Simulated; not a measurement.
# Neighbours in AlGa₇As₈, shell by shell

AlGa₇As₈ in the cubic space group F4̄3m, a = 11.334 Å. The picture shows the structure after relaxing cell and atoms with r²SCAN.

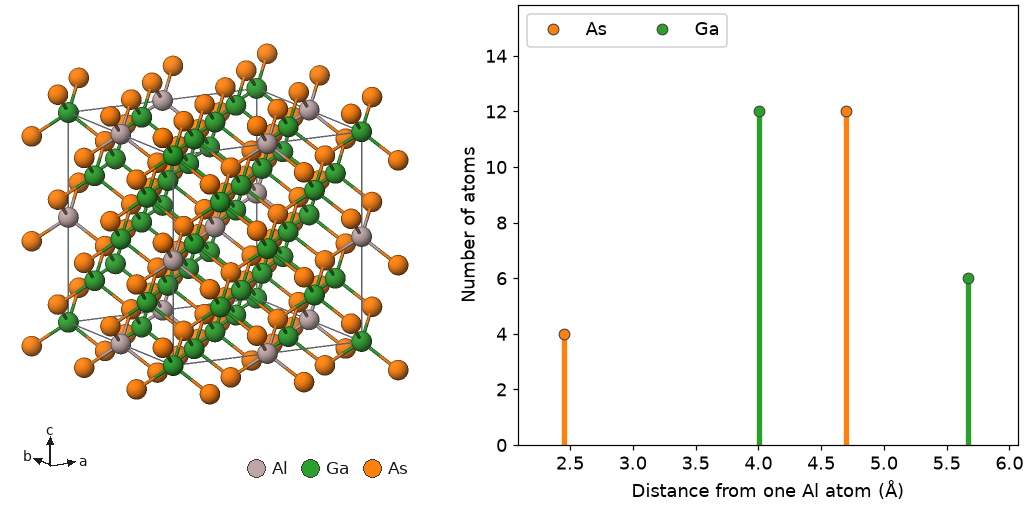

Counting outward from one Al, the atoms come in shells: 4 As at 2.45 Å, 12 Ga at 4.01 Å, 12 As at 4.70 Å and 6 Ga at 5.67 Å. A pair distribution function has its peaks at these distances, each broadened by the atoms' motion.

| distance (Å) | element | atoms |
| --- | --- | --- |
| 2.451 | As | 4 |
| 4.007 | Ga | 12 |
| 4.699 | As | 12 |
| 5.667 | Ga | 6 |

This arrangement was built for the calculation; it isn't taken from a measured crystal.

The run (cell relaxation, r2SCAN, AlGa7As8, 16 atoms, k-mesh 4×4×4, cutoff 500 eV) took 2 min on 4 threads of Intel Xeon at 2.50GHz (Skylake/Cascade Lake), shared host.
